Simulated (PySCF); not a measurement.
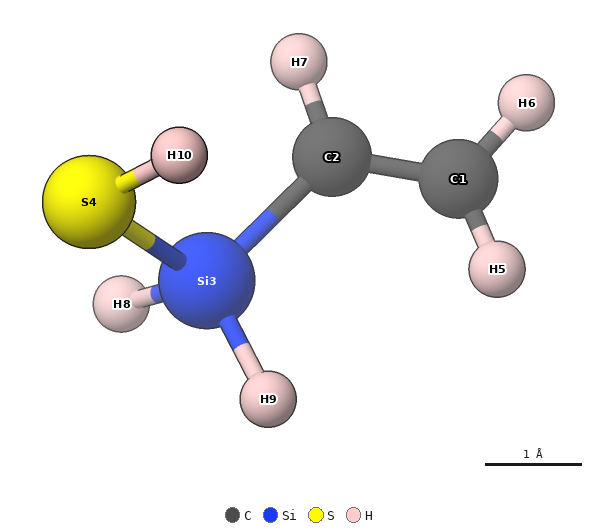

**Figure 1.** The starting structure (ball-and-stick view, seen at a tilt; atoms are numbered from 1 in the order of the input). Bond lengths as drawn: C–C 1.34 Å, C–H 1.06 to 1.08 Å, C–Si 1.89 Å, H–S 1.32 Å, H–Si 1.45 to 1.49 Å and S–Si 2.11 Å.

C$_{2}$H$_{6}$SSi: geometry relaxation

The run: geometry relaxation of C$_{2}$H$_{6}$SSi. Method and program: PBE0-D3(BJ)/def2-SVP geometry optimisation, gas phase (PySCF 2.14.0).

It belongs to a series of runs on one base structure; here: H on Si replaced by SH.

The input:
```
{"job": {"xc": "PBE0", "basis": "def2-SVP", "d3": "d3bj", "grid": 1, "shake": 0.01, "kind": "geom"}, "charge": 0, "multiplicity": 1}
C      1.640040     0.693280     0.221370
C      0.649220     0.171810    -0.511650
Si    -0.712070    -0.947000     0.161130
S     -2.562510    -0.122980    -0.438360
H      1.698440     0.531890     1.266490
H      2.368940     1.369650    -0.210120
H      0.632350     0.395060    -1.570620
H     -0.673720    -2.258750    -0.450040
H     -0.664230    -0.990130     1.647540
H     -2.326020     1.136260    -0.136790
```

The first line tells a small driver script what to run in PySCF; the rest is the geometry in Å.

Machine: 1 CPU thread, shared host.

Launch command:
```bash
OMP_NUM_THREADS=1 python <driver script> task.json out
```

Output:
```
step   0  E = -766.87419130  max force = 0.027288
step   1  E = -766.87883876  max force = 0.008237
step   2  E = -766.87923436  max force = 0.001856
step   3  E = -766.87935000  max force = 0.001758
step   4  E = -766.87939377  max force = 0.000588
step   5  E = -766.87942095  max force = 0.001031
step   6  E = -766.87943746  max force = 0.000651
step   7  E = -766.87944642  max force = 0.000325
optimisation converged
```

Trajectory as extended XYZ (Å, eV, eV/Å), 8 frames, from step=0 to step=7:
```
10
Properties=species:S:1:pos:R:3:forces:R:3 step=0 energy=-20867.70965
C     1.6400    0.6933    0.2214   -0.6326   0.1937  -1.0802
C     0.6492    0.1718   -0.5117    0.0516  -0.5081   0.6352
Si   -0.7121   -0.9470    0.1611    0.6573   1.2647   0.2513
S    -2.5625   -0.1230   -0.4384   -1.1037  -0.8401  -0.6655
H     1.6984    0.5319    1.2665    0.1771  -0.2651   1.4032
H     2.3689    1.3697   -0.2101    0.3714   0.1709  -0.1706
H     0.6323    0.3951   -1.5706   -0.0965   0.0964  -0.5678
H    -0.6737   -2.2588   -0.4500   -0.0251  -0.8266  -0.2460
H    -0.6642   -0.9901    1.6475    0.2527  -0.1649   0.1047
H    -2.3260    1.1363   -0.1368    0.3477   0.8791   0.3356
10
Properties=species:S:1:pos:R:3:forces:R:3 step=1 energy=-20867.83611
C     1.5557    0.9335    0.3184    0.1689  -0.0128   0.4236
C     0.6671    0.3120   -0.4590   -0.2907  -0.0080  -0.3513
Si   -0.6780   -0.8137    0.1793    0.0908  -0.1894   0.0163
S    -2.6298   -0.1099   -0.4108    0.2329   0.3397   0.1943
H     1.5835    0.7778    1.4102   -0.0338   0.0520  -0.2187
H     2.3116    1.6153   -0.0869    0.0034  -0.0016  -0.0130
H     0.6855    0.5161   -1.5406    0.0266  -0.0288   0.0741
H    -0.6323   -2.1811   -0.4233    0.0313   0.0555  -0.0301
H    -0.4780   -0.9596    1.6562   -0.1166   0.0932  -0.0059
H    -2.3945    1.1677    0.0078   -0.1129  -0.2997  -0.0892
10
Properties=species:S:1:pos:R:3:forces:R:3 step=2 energy=-20867.84688
C     1.5363    0.9231    0.3180    0.0791   0.0416  -0.0403
C     0.6660    0.3156   -0.4971   -0.0899  -0.0129   0.0866
Si   -0.6570   -0.8116    0.1745   -0.0243  -0.0954  -0.0668
S    -2.6118   -0.1071   -0.3853    0.0053   0.0321   0.0160
H     1.5191    0.7630    1.4033    0.0003   0.0012  -0.0350
H     2.3102    1.6031   -0.0554    0.0035   0.0162  -0.0011
H     0.7002    0.5132   -1.5772    0.0556  -0.0072   0.0478
H    -0.6065   -2.1805   -0.4192   -0.0015   0.0122  -0.0117
H    -0.4696   -0.9212    1.6544   -0.0172   0.0550  -0.0066
H    -2.3962    1.1606    0.0355   -0.0108  -0.0429   0.0109
10
Properties=species:S:1:pos:R:3:forces:R:3 step=3 energy=-20867.85002
C     1.5506    0.9350    0.3166   -0.0768  -0.0482  -0.0720
C     0.6661    0.3147   -0.4762    0.0825   0.0455   0.0393
Si   -0.6640   -0.8206    0.1689    0.0166   0.0265   0.0346
S    -2.6123   -0.1100   -0.3987   -0.0531  -0.0904  -0.0706
H     1.5445    0.7949    1.4021    0.0104  -0.0072   0.0676
H     2.3204    1.6078   -0.0786   -0.0193  -0.0047  -0.0063
H     0.7116    0.5018   -1.5558    0.0025  -0.0085  -0.0498
H    -0.6021   -2.1827   -0.4368    0.0049   0.0079  -0.0097
H    -0.5093   -0.9256    1.6516    0.0110   0.0080   0.0122
H    -2.4147    1.1429    0.0583    0.0212   0.0711   0.0546
10
Properties=species:S:1:pos:R:3:forces:R:3 step=4 energy=-20867.85121
C     1.5476    0.9348    0.3177   -0.0021   0.0054  -0.0258
C     0.6682    0.3161   -0.4797    0.0176  -0.0043   0.0114
Si   -0.6627   -0.8172    0.1672    0.0061   0.0071   0.0129
S    -2.6143   -0.1163   -0.4047   -0.0130  -0.0236  -0.0302
H     1.5424    0.7956    1.4047   -0.0149  -0.0049   0.0163
H     2.3169    1.6082   -0.0768    0.0030  -0.0001   0.0002
H     0.7196    0.4989   -1.5608   -0.0027   0.0008  -0.0094
H    -0.5952   -2.1794   -0.4371    0.0013  -0.0020  -0.0032
H    -0.5083   -0.9164    1.6509    0.0053   0.0075   0.0020
H    -2.4234    1.1339    0.0697   -0.0005   0.0140   0.0258
10
Properties=species:S:1:pos:R:3:forces:R:3 step=5 energy=-20867.85195
C     1.5448    0.9396    0.3163    0.0119   0.0128   0.0530
C     0.6736    0.3183   -0.4865   -0.0223  -0.0249  -0.0467
Si   -0.6581   -0.8125    0.1632   -0.0093  -0.0002  -0.0179
S    -2.6150   -0.1281   -0.4143    0.0262   0.0349   0.0130
H     1.5206    0.8018    1.4044    0.0158   0.0221  -0.0200
H     2.3209    1.6097   -0.0704    0.0032  -0.0002   0.0063
H     0.7352    0.4921   -1.5693   -0.0059  -0.0011   0.0179
H    -0.5807   -2.1757   -0.4378   -0.0025  -0.0087   0.0064
H    -0.5066   -0.8999    1.6483    0.0018   0.0020  -0.0053
H    -2.4440    1.1127    0.0976   -0.0188  -0.0369  -0.0067
10
Properties=species:S:1:pos:R:3:forces:R:3 step=6 energy=-20867.85240
C     1.5434    0.9465    0.3178    0.0225   0.0302   0.0124
C     0.6789    0.3193   -0.4884   -0.0186  -0.0260  -0.0031
Si   -0.6550   -0.8114    0.1573   -0.0123   0.0077  -0.0172
S    -2.6143   -0.1390   -0.4271    0.0301   0.0324   0.0197
H     1.5149    0.8242    1.4077   -0.0095  -0.0062  -0.0285
H     2.3227    1.6114   -0.0711    0.0074   0.0099   0.0052
H     0.7504    0.4846   -1.5718   -0.0004   0.0011   0.0198
H    -0.5685   -2.1748   -0.4419   -0.0039  -0.0081   0.0101
H    -0.5120   -0.8903    1.6434    0.0010  -0.0075  -0.0038
H    -2.4698    1.0876    0.1256   -0.0163  -0.0335  -0.0145
10
Properties=species:S:1:pos:R:3:forces:R:3 step=7 energy=-20867.85265
C     1.5428    0.9535    0.3172    0.0003   0.0096   0.0009
C     0.6825    0.3196   -0.4887    0.0015  -0.0098   0.0020
Si   -0.6519   -0.8118    0.1548   -0.0045   0.0064  -0.0080
S    -2.6115   -0.1457   -0.4342    0.0167   0.0078   0.0072
H     1.5100    0.8331    1.4067   -0.0041   0.0004  -0.0078
H     2.3215    1.6201   -0.0703    0.0012   0.0031   0.0012
H     0.7575    0.4808   -1.5722   -0.0034   0.0039   0.0049
H    -0.5617   -2.1764   -0.4414   -0.0031  -0.0043   0.0064
H    -0.5137   -0.8880    1.6414    0.0014  -0.0072  -0.0007
H    -2.4849    1.0728    0.1380   -0.0062  -0.0100  -0.0060
```

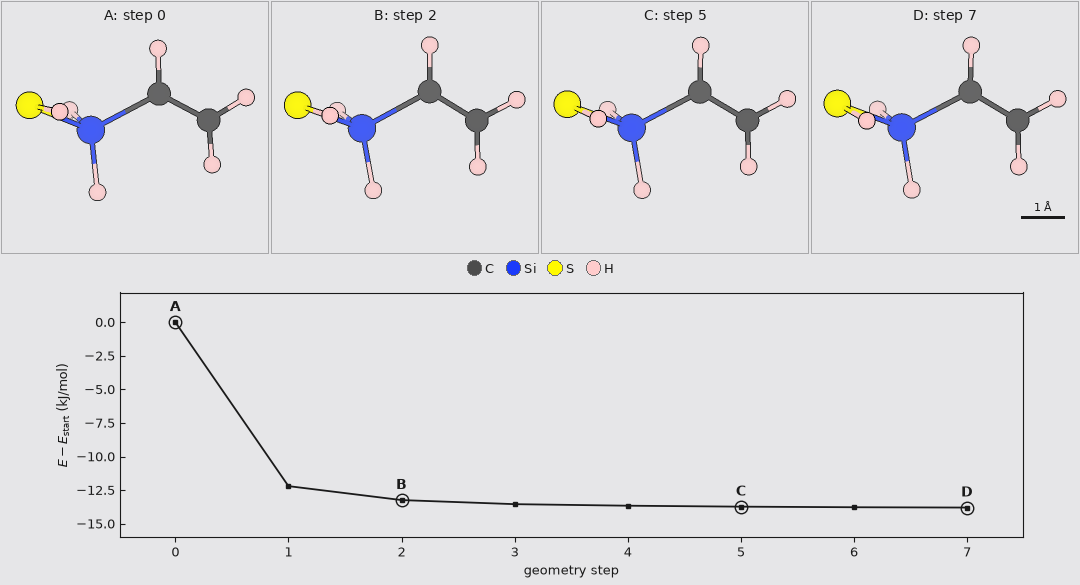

**Figure 2.** Frames of the relaxation (ball-and-stick view, seen at a tilt) above the curves, on which the letters mark them (steps are counted from 0).

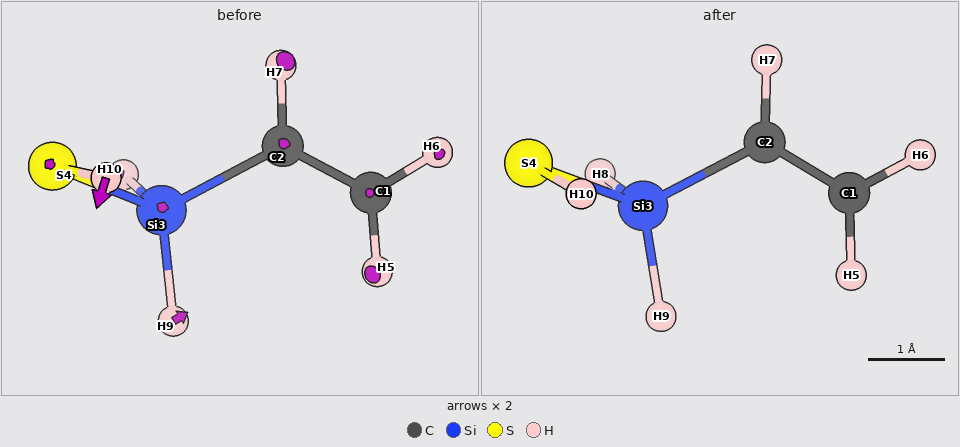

**Figure 3.** Before (left) and after (right) the relaxation, at one scale (ball-and-stick view, seen at a tilt). The pink arrows give the displacements, magnified 2 times. The atom that moves furthest after the best rigid fit is H10 (0.22 Å). Largest moves by element: H 0.22 Å, C 0.08 Å, Si 0.08 Å, S 0.07 Å. Among the contacts that change: Si3–H8 1.448 → 1.492 Å, Si3–S4 2.112 → 2.152 Å, C1–H5 1.059 → 1.097 Å, S4–H10 1.316 → 1.352 Å. Among the angles that change: C2–Si3–S4 107.4° → 111.7°, Si3–S4–H10 98.7° → 94.5°, H8–Si3–H9 113.2° → 110.2°. The energy falls by 13.8 kJ/mol in 7 geometry steps. Largest force component: 1.4 eV/Å at the start, 0.017 eV/Å at the end. (Atoms are counted from 1 in the order of the input.)

Results in brief:

```tsv
quantity	value
outcome	converged
total energy	−766.879446 hartree
dipole moment	1.92 D
point group	C1
wall time	25 s
peak memory	0.38 GiB
```

Hardware: one thread of Arm Neoverse V1. The machine was shared with other jobs.
